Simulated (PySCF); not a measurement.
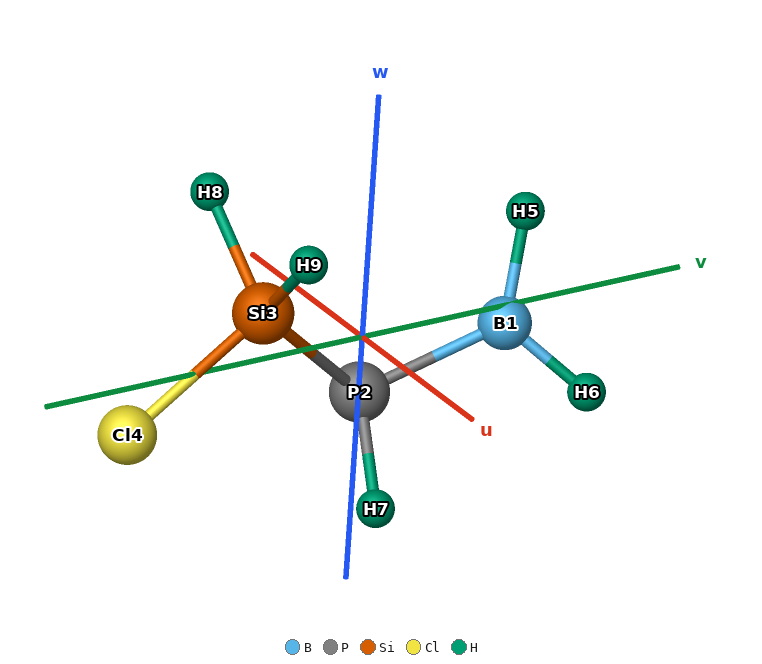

The lines u, v and w are the principal axes of the static dipole polarisability. Geometry: a frame of a GFN2-xTB molecular-dynamics simulation, not a minimum. Method: PBE0/def2-SVPD (PySCF 2.14.0).

Along which axis is the molecule most polarisable, and along which least?

Most along v (close to the long direction B1···Cl4), least along u.

Give the three principal values.

u 64.0, v 107.1, w 77.4 bohr³; mean 82.8, anisotropy 38.2 bohr³.

The TDDFT PBE0/def2-SVPD run behind this (9 atoms in its input) took 6.1 s on one thread of Intel Xeon Platinum 8488C, with a peak memory of 0.59 GiB. The host was shared with other jobs, which can slow a run.
